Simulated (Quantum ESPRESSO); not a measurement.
# Al(110), 5 layers against a metal electrode, stepped through the charge of the slab, part 2 of 4

Aim: how the results for Al(110), 5 layers against a metal electrode change with the charge of the slab.

Quantum ESPRESSO 7.5; plane-wave DFT, PBE, GBRV ultrasoft pseudopotentials.

So far. Step 2 (Variable-cell relaxation of the reference):  The last row is no step: it is a fresh SCF in the final cell with a new plane-wave basis, +0 meV from the row before.

## (3) Relaxing the ions of the reference

What the set-up leaves free in this member is relaxed.

System of this step: Al(110), 5 layers. The cell holds 5 atoms: 5 Al. Its edges and angles: a = 4.040 Å, b = 2.856 Å, c = 20.674 Å, α = 90.0°, β = 90.0°, γ = 90.0°. It derives from Al. Vacuum lies along c.

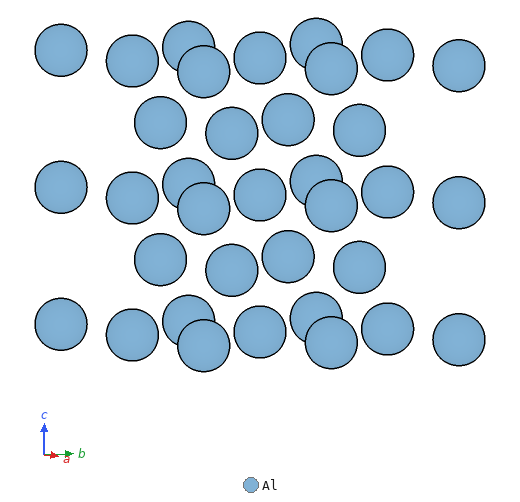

The cell of this step (aluminium light blue). 2×2×1 cells are drawn. Some periodic images of atoms are drawn too.

The input, ref.relax.in:

```
&control
  prefix = 'ref.relax'
  outdir = './out'
  pseudo_dir = './pseudo'
  nstep = 40
  forc_conv_thr = 0.001
  calculation = 'relax'
/
&system
  ibrav = 0
  nat = 5
  ntyp = 1
  ecutwfc = 40
  ecutrho = 200
  occupations = 'smearing'
  smearing = 'mv'
  degauss = 0.02
/
&electrons
  conv_thr = 1e-08
  mixing_beta = 0.4
  electron_maxstep = 120
  mixing_mode = 'local-TF'
/
&ions
/
ATOMIC_SPECIES
  Al  26.9815  al_pbe_v1.uspp.F.UPF
CELL_PARAMETERS angstrom
  4.03954985400000 0.00000000000000 0.00000000000000
  0.00000000000000 2.85639309470453 0.00000000000000
  0.00000000000000 0.00000000000000 20.67408194496461
ATOMIC_POSITIONS crystal
  Al  0.000000000000 0.000000000000 0.361837004308
  Al  0.500000000000 0.500000000000 0.430918502154
  Al  0.000000000000 0.000000000000 0.500000000000 0 0 0
  Al  0.500000000000 0.500000000000 0.569081497846
  Al  0.000000000000 0.000000000000 0.638162995692
K_POINTS automatic
  8 10 1 0 0 0
```

Command:

```console
$ OMP_NUM_THREADS=1 mpirun -n 2 pw.x -nk 2 -in ref.relax.in > ref.relax.out
```

The program printed:

```text
[banner, memory and clock lines left out]
Program PWSCF v.7.5 starts

          URL

     Message from routine setup:
     using ibrav=0 with symmetry is DISCOURAGED, use correct ibrav instead

     G-vector sticks info

     bravais-lattice index     =            0
     lattice parameter (alat)  =       7.6336  a.u.
     unit-cell volume          =    1609.8069 (a.u.)^3
     number of atoms/cell      =            5
     number of atomic types    =            1
     number of electrons       =        15.00
     number of Kohn-Sham states=           12
     kinetic-energy cutoff     =      40.0000  Ry
     charge density cutoff     =     200.0000  Ry
     scf convergence threshold =      1.0E-08
     mixing beta               =       0.4000
     number of iterations used =            8  local-TF  mixing
     energy convergence thresh.=      1.0E-04
     force convergence thresh. =      1.0E-03
     Exchange-correlation= SLA  PW   PBE  PBE
                           (   1   4   3   4   0   0   0)
     nstep                     =           40

     celldm(1)=   7.633643  celldm(2)=   0.000000  celldm(3)=   0.000000
     celldm(4)=   0.000000  celldm(5)=   0.000000  celldm(6)=   0.000000

     crystal axes: (cart. coord. in units of alat)
               a(1) = (   1.000000   0.000000   0.000000 )
               a(2) = (   0.000000   0.707107   0.000000 )
               a(3) = (   0.000000   0.000000   5.117917 )

     reciprocal axes: (cart. coord. in units 2 pi/alat)
               b(1) = (  1.000000  0.000000  0.000000 )
               b(2) = (  0.000000  1.414214  0.000000 )
               b(3) = (  0.000000  0.000000  0.195392 )

     PseudoPot. # 1 for Al read from file:
     ./pseudo/al_pbe_v1.uspp.F.UPF
     Pseudo is Ultrasoft + core correction, Zval =  3.0
     Generated by new atomic code, or converted to UPF format
     Using radial grid of  893 points,  3 beta functions with:
                l(1) =   0
                l(2) =   1
                l(3) =   2
     Q(r) pseudized with  8 coefficients,  rinner =    0.900   0.900   0.900
                                                       0.900   0.900

     atomic species   valence    mass     pseudopotential
     Al                3.00    26.98150     Al( 1.00)

      8 Sym. Ops., with inversion, found

   Cartesian axes

     site n.     atom                  positions (alat units)
         1        Al     tau(   1) = (   0.0000000   0.0000000   1.8518519  )
         2        Al     tau(   2) = (   0.5000000   0.3535534   2.2054052  )
         3        Al     tau(   3) = (   0.0000000   0.0000000   2.5589586  )
         4        Al     tau(   4) = (   0.5000000   0.3535534   2.9125120  )
         5        Al     tau(   5) = (   0.0000000   0.0000000   3.2660654  )

     number of k points=    30  Marzari-Vanderbilt smearing, width (Ry)=  0.0200
                       cart. coord. in units 2pi/alat
        k(    1) = (   0.0000000   0.0000000   0.0000000), wk =   0.0250000
        k(    2) = (   0.0000000   0.1414214   0.0000000), wk =   0.0500000
        k(    3) = (   0.0000000   0.2828427   0.0000000), wk =   0.0500000
        k(    4) = (   0.0000000   0.4242641   0.0000000), wk =   0.0500000
        k(    5) = (   0.0000000   0.5656854   0.0000000), wk =   0.0500000
        k(    6) = (   0.0000000  -0.7071068   0.0000000), wk =   0.0250000
        k(    7) = (   0.1250000   0.0000000   0.0000000), wk =   0.0500000
        k(    8) = (   0.1250000   0.1414214   0.0000000), wk =   0.1000000
        k(    9) = (   0.1250000   0.2828427   0.0000000), wk =   0.1000000
        k(   10) = (   0.1250000   0.4242641   0.0000000), wk =   0.1000000
        k(   11) = (   0.1250000   0.5656854   0.0000000), wk =   0.1000000
        k(   12) = (   0.1250000  -0.7071068   0.0000000), wk =   0.0500000
        k(   13) = (   0.2500000   0.0000000   0.0000000), wk =   0.0500000
        k(   14) = (   0.2500000   0.1414214   0.0000000), wk =   0.1000000
        k(   15) = (   0.2500000   0.2828427   0.0000000), wk =   0.1000000
        k(   16) = (   0.2500000   0.4242641   0.0000000), wk =   0.1000000
        k(   17) = (   0.2500000   0.5656854   0.0000000), wk =   0.1000000
        k(   18) = (   0.2500000  -0.7071068   0.0000000), wk =   0.0500000
        k(   19) = (   0.3750000   0.0000000   0.0000000), wk =   0.0500000
        k(   20) = (   0.3750000   0.1414214   0.0000000), wk =   0.1000000
        k(   21) = (   0.3750000   0.2828427   0.0000000), wk =   0.1000000
        k(   22) = (   0.3750000   0.4242641   0.0000000), wk =   0.1000000
        k(   23) = (   0.3750000   0.5656854   0.0000000), wk =   0.1000000
        k(   24) = (   0.3750000  -0.7071068   0.0000000), wk =   0.0500000
        k(   25) = (  -0.5000000   0.0000000   0.0000000), wk =   0.0250000
        k(   26) = (  -0.5000000   0.1414214   0.0000000), wk =   0.0500000
        k(   27) = (  -0.5000000   0.2828427   0.0000000), wk =   0.0500000
        k(   28) = (  -0.5000000   0.4242641   0.0000000), wk =   0.0500000
        k(   29) = (  -0.5000000   0.5656854   0.0000000), wk =   0.0500000
        k(   30) = (  -0.5000000  -0.7071068   0.0000000), wk =   0.0250000

     Dense  grid:    76777 G-vectors     FFT dimensions: (  36,  25, 180)

     Smooth grid:    54995 G-vectors     FFT dimensions: (  32,  24, 160)

     Initial potential from superposition of free atoms

     starting charge      14.9877, renormalised to      15.0000

     negative rho (up, down):  1.800E-04 0.000E+00
     Starting wfcs are   20 randomized atomic wfcs

     per-process dynamical memory:    63.7 Mb

     Self-consistent Calculation

     iteration #  1     ecut=    40.00 Ry     beta= 0.40
     Davidson diagonalization with overlap
     ethr =  1.00E-02,  avg # of iterations =  2.9

     negative rho (up, down):  2.571E-06 0.000E+00

     total energy              =     -33.46257541 Ry
     estimated scf accuracy    <       0.39937234 Ry

     iteration #  2     ecut=    40.00 Ry     beta= 0.40
     Davidson diagonalization with overlap
     ethr =  2.66E-03,  avg # of iterations =  1.0

     negative rho (up, down):  2.670E-04 0.000E+00

     total energy              =     -33.41204765 Ry
     estimated scf accuracy    <       0.22688247 Ry

     iteration #  3     ecut=    40.00 Ry     beta= 0.40
     Davidson diagonalization with overlap
     ethr =  1.51E-03,  avg # of iterations =  1.6

     total energy              =     -33.43691184 Ry
     estimated scf accuracy    <       0.01186981 Ry

     iteration #  4     ecut=    40.00 Ry     beta= 0.40
     Davidson diagonalization with overlap
[...]
-8.8433  -7.1855  -4.5216  -1.8833  -1.7773  -0.7734  -0.1092   0.7598
     0.7942   1.0480   2.4353   2.4569

          k = 0.0000 0.5657 0.0000 (  6829 PWs)   bands (ev):

    -7.5946  -5.9545  -4.1066  -3.2799  -2.4992  -0.3773   0.1932   0.3997
     1.9233   1.9590   2.3260   3.0282

          k = 0.0000-0.7071 0.0000 (  6838 PWs)   bands (ev):

    -6.0781  -5.9300  -4.6028  -4.1323  -2.0696  -1.3284   0.7601   1.5619
     1.8311   1.9848   3.2407   3.2807

          k = 0.1250 0.0000 0.0000 (  6927 PWs)   bands (ev):

   -10.3237  -8.6542  -5.9780  -3.7092  -3.1758  -2.0315  -0.5541   0.7499
     0.9548   2.1345   2.6136   3.7292

          k = 0.1250 0.1414 0.0000 (  6925 PWs)   bands (ev):

   -10.1429  -8.4748  -5.8006  -3.5370  -3.0029  -1.8616  -0.3932   0.9097
     1.1224   2.3026   2.7458   3.6083

          k = 0.1250 0.2828 0.0000 (  6900 PWs)   bands (ev):

    -9.6016  -7.9380  -5.2702  -3.0228  -2.4907  -1.3537  -0.0167   0.9275
     1.5335   1.6584   2.3028   2.8380

          k = 0.1250 0.4243 0.0000 (  6857 PWs)   bands (ev):

    -8.7037  -7.0489  -4.3952  -2.2220  -1.7024  -1.6595  -0.5298   0.0825
     1.0398   2.0996   2.3820   2.9236

          k = 0.1250 0.5657 0.0000 (  6840 PWs)   bands (ev):

    -7.4562  -5.8191  -3.9725  -3.1578  -2.3754  -0.9479  -0.2804   0.3151
     0.6701   2.2280   2.4182   3.1023

          k = 0.1250-0.7071 0.0000 (  6836 PWs)   bands (ev):

    -5.9407  -5.7937  -4.4677  -4.0018  -1.9525  -1.1989   0.4727   0.6719
     0.8606   1.6161   1.8789   2.5612

          k = 0.2500 0.0000 0.0000 (  6893 PWs)   bands (ev):

    -9.9020  -8.2425  -5.7130  -5.3067  -3.8764  -2.6582  -1.3130   0.3664
     1.8539   2.9817   3.2905   4.3107

          k = 0.2500 0.1414 0.0000 (  6906 PWs)   bands (ev):

    -9.7216  -8.0635  -5.5365  -5.1310  -3.7025  -2.4870  -1.1443   0.5253
     2.0193   3.1355   3.4041   4.0397

          k = 0.2500 0.2828 0.0000 (  6884 PWs)   bands (ev):

    -9.1817  -7.5283  -5.0086  -4.6061  -3.1845  -1.9773  -0.6495   0.8221
     1.5094   2.4481   2.8600   3.8063

          k = 0.2500 0.4243 0.0000 (  6878 PWs)   bands (ev):

    -8.2861  -6.6417  -4.1345  -3.7445  -2.3427  -1.3141  -1.1658   0.2486
     0.4418   1.7903   2.7976   3.3241

          k = 0.2500 0.5657 0.0000 (  6846 PWs)   bands (ev):

    -7.0420  -5.4154  -3.5808  -2.9281  -2.4672  -2.0456  -0.9889   0.1408
     0.5492   0.8370   1.4886   2.3197

          k = 0.2500-0.7071 0.0000 (  6846 PWs)   bands (ev):

    -5.5294  -5.3868  -4.0632  -3.6173  -1.6615  -1.2557  -0.9177  -0.7463
     0.1627   0.7984   1.2634   2.1433

          k = 0.3750 0.0000 0.0000 (  6888 PWs)   bands (ev):

    -9.2038  -7.5711  -6.9735  -5.2877  -4.9241  -2.5759  -2.1951   0.7163
     0.7401   3.4809   3.7805   5.0550

          k = 0.3750 0.1414 0.0000 (  6873 PWs)   bands (ev):

    -9.0241  -7.3930  -6.7965  -5.1120  -4.7473  -2.4047  -2.0246   0.8853
     0.8980   3.6244   3.9126   4.6236

          k = 0.3750 0.2828 0.0000 (  6869 PWs)   bands (ev):

    -8.4866  -6.8602  -6.2667  -4.5874  -4.2192  -1.8941  -1.5177   1.2470
     1.3843   2.0809   3.3351   3.8082

          k = 0.3750 0.4243 0.0000 (  6876 PWs)   bands (ev):

    -7.5949  -5.9778  -5.3887  -3.7226  -3.3504  -1.0946  -0.7170  -0.5863
     1.0487   1.4894   2.1497   2.1825

          k = 0.3750 0.5657 0.0000 (  6864 PWs)   bands (ev):

    -6.3564  -4.7573  -4.1790  -2.8757  -2.5672  -2.1218  -1.2547  -0.7375
     0.1904   0.6031   1.0008   1.3511

          k = 0.3750-0.7071 0.0000 (  6830 PWs)   bands (ev):

    -4.8464  -4.7208  -3.3920  -3.0200  -2.6850  -2.5043  -1.2597  -0.9642
    -0.5104  -0.1323   1.5407   1.7381

          k =-0.5000 0.0000 0.0000 (  6896 PWs)   bands (ev):

    -8.3502  -8.0899  -6.8862  -6.2309  -4.3925  -3.3514  -1.8678   0.1447
     1.0335   3.2149   3.9601   5.1629

          k =-0.5000 0.1414 0.0000 (  6880 PWs)   bands (ev):

    -8.1717  -7.9114  -6.7092  -6.0538  -4.2148  -3.1805  -1.6981   0.3150
     1.1915   3.3575   4.0895   5.3344

          k =-0.5000 0.2828 0.0000 (  6884 PWs)   bands (ev):

    -7.6372  -7.3774  -6.1796  -5.5247  -3.6849  -2.6695  -1.1936   0.8182
     1.5990   2.7790   2.8391   3.8097

          k =-0.5000 0.4243 0.0000 (  6894 PWs)   bands (ev):

    -6.7504  -6.4924  -5.3014  -4.6521  -2.8140  -1.8327  -0.3916   0.1332
     0.4810   1.5309   1.6295   2.4584

          k =-0.5000 0.5657 0.0000 (  6860 PWs)   bands (ev):

    -5.5179  -5.2669  -4.0819  -3.4657  -2.0581  -1.8192  -1.6257  -0.7215
    -0.5276   0.1515   0.9600   1.8342

          k =-0.5000-0.7071 0.0000 (  6840 PWs)   bands (ev):

    -4.0192  -3.9180  -3.8730  -3.4505  -2.5459  -2.5243  -2.3835  -1.2331
    -0.5641   0.5482   0.8767   1.0454

     the Fermi energy is     0.2368 ev

!    total energy              =     -33.43678186 Ry
     estimated scf accuracy    <          3.3E-11 Ry
     smearing contrib. (-TS)   =      -0.00147004 Ry
     internal energy E=F+TS    =     -33.43531182 Ry

     The total energy is F=E-TS. E is the sum of the following terms:
     one-electron contribution =    -175.35138232 Ry
     hartree contribution      =      90.87671674 Ry
     xc contribution           =     -21.17596513 Ry
     ewald contribution        =      72.21531889 Ry

     convergence has been achieved in   7 iterations

     negative rho (up, down):  2.002E-04 0.000E+00

     Forces acting on atoms (cartesian axes, Ry/au):

     atom    1 type  1   force =     0.00000000    0.00000000    0.00045377
     atom    2 type  1   force =     0.00000000    0.00000000    0.00107384
     atom    3 type  1   force =     0.00000000    0.00000000    0.00000000
     atom    4 type  1   force =     0.00000000    0.00000000   -0.00107384
     atom    5 type  1   force =     0.00000000    0.00000000   -0.00045377

     Total force =     0.001649     Total SCF correction =     0.000006
     Energy error            =      1.5E-05 Ry
     Gradient error          =      1.1E-03 Ry/Bohr

     number of scf cycles    =  10
     number of bfgs steps    =   9

     energy             old  =     -33.4367668458 Ry
     energy             new  =     -33.4367818608 Ry

     CASE: energy            _new < energy            _old

     new trust radius        =       0.0069938203 bohr
     new conv_thr            =            1.0E-10 Ry

ATOMIC_POSITIONS (crystal)
Al               0.0000000000        0.0000000000        0.3645992774
Al               0.5000000000        0.5000000000        0.4295451140
Al               0.0000000000        0.0000000000        0.5000000000    0   0   0
Al               0.5000000000        0.5000000000        0.5704548860
Al               0.0000000000        0.0000000000        0.6354007226

     XML data file
     NEW-OLD atomic charge density approx. for the potential

     negative rho (up, down):  1.932E-04 0.000E+00

     per-process dynamical memory:   103.5 Mb

     Self-consistent Calculation

     iteration #  1     ecut=    40.00 Ry     beta= 0.40
     Davidson diagonalization with overlap
     ethr =  1.00E-06,  avg # of iterations =  2.4

     Threshold (ethr) on eigenvalues was too large:
     Diagonalizing with lowered threshold

     Davidson diagonalization with overlap
     ethr =  3.12E-08,  avg # of iterations =  3.6

     negative rho (up, down):  1.947E-04 0.000E+00

     total energy              =     -33.43679794 Ry
     estimated scf accuracy    <       0.00001315 Ry

     iteration #  2     ecut=    40.00 Ry     beta= 0.40
     Davidson diagonalization with overlap
     ethr =  8.76E-08,  avg # of iterations =  1.0

     negative rho (up, down):  1.966E-04 0.000E+00

     total energy              =     -33.43679663 Ry
     estimated scf accuracy    <       0.00000594 Ry

     iteration #  3     ecut=    40.00 Ry     beta= 0.40
     Davidson diagonalization with overlap
     ethr =  3.96E-08,  avg # of iterations =  1.8

     negative rho (up, down):  1.964E-04 0.000E+00

     total energy              =     -33.43679745 Ry
     estimated scf accuracy    <       0.00000013 Ry

     iteration #  4
```

It took 3.2 min on 2 MPI ranks of Arm Neoverse V2, shared host; peak memory 0.28 GiB.

Step by step:

```csv
step,energy less that of the first step (eV),largest force (eV/Å)
1,0.0000,0.1903
2,-0.0026,0.1768
3,-0.0051,0.1620
4,-0.0082,0.1399
5,-0.0117,0.1068
6,-0.0146,0.0567
7,-0.0151,0.0367
8,-0.0152,0.0370
9,-0.0154,0.0346
10,-0.0156,0.0276
11,-0.0158,0.0146
```

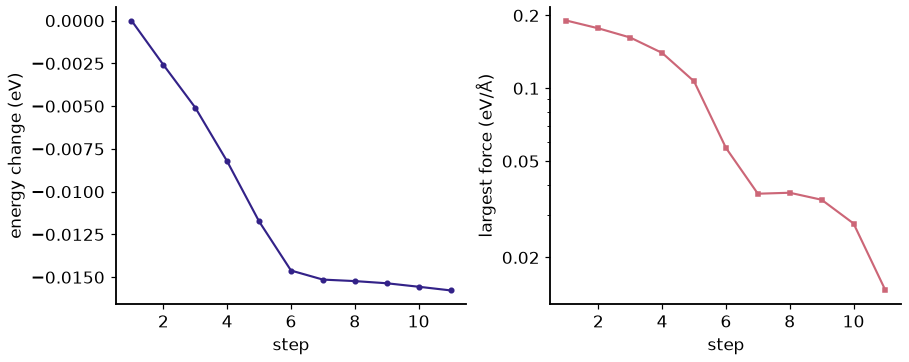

Energy and largest force along the relaxation.

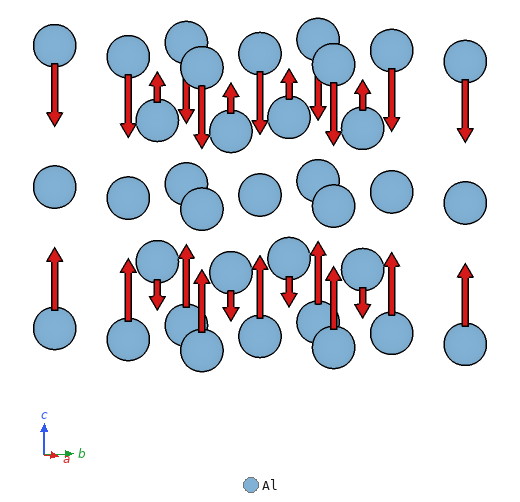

Displacements in the relaxation, exaggerated; the longest in the cell stands for 0.06 Å. 2×2×1 cells are drawn. Some periodic images of atoms are drawn too.

The atoms that moved most (Å):

```csv
atom,dx,dy,dz,length
Al1,0.000,0.000,0.057,0.057
Al5,0.000,0.000,-0.057,0.057
Al2,0.000,0.000,-0.028,0.028
Al4,0.000,0.000,0.028,0.028
```

The relaxation lowers the energy by 3 meV an atom. On the free atoms the largest force ends at 0.015 eV/Å.

This step gave:

- free energy: -454.9308 eV
- Fermi energy: 0.2356 eV

(Part 2 of 4 ends here.)

[Logs are printed without paths, hosts, clocks, repeated set-up lines and the standing remarks that a program may print on its own settings, such as how far it seeks lower states.]

[Hosts, paths, dates, database ids (printed as entryN), source tags and the programs' standing remarks are cut or masked in the printed files.]

[Maps of the electrostatic potential energy from the unnamed code leave out the sawtooth potential of an applied field or a dipole correction, so their vacuum need not be flat; planar profiles and work functions include it.]
